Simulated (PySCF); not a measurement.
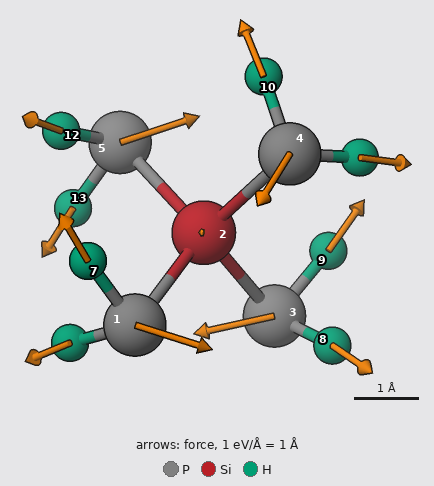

Starting geometry of SiP₄H₈ with the computed forces as orange arrows. Style: ball-and-stick. Shown at a tilt.

The start comes from GFN2-xTB.

Computed with PBE0-D3(BJ)/def2-SVP geometry optimisation, gas phase (PySCF 2.14.0, density-fitted response routines). 

> What follows when this structure is relaxed?

It isn't relaxed: the largest force vector, on P atoms, is 1.34 eV/Å. The final displacements have little in common with the starting forces (cosine between the two patterns −0.12). The atom that moves furthest after the best rigid fit is an H atom (1.03 Å). Largest moves by element: H 1.03 Å, P 0.34 Å, Si 0.11 Å. Among the contacts that change: H–P 1.385 → 1.430 Å, P–Si 2.294 → 2.268 Å. Among the angles between lasting bonds that change: P–Si–P 115.1° → 111.0°. Among other motions, groups turn about P–Si by about 55°. The energy falls by 6.06 kcal/mol in 15 geometry steps. The run took 2.1 min on 1 thread of Arm Neoverse V2, with other jobs on the host.
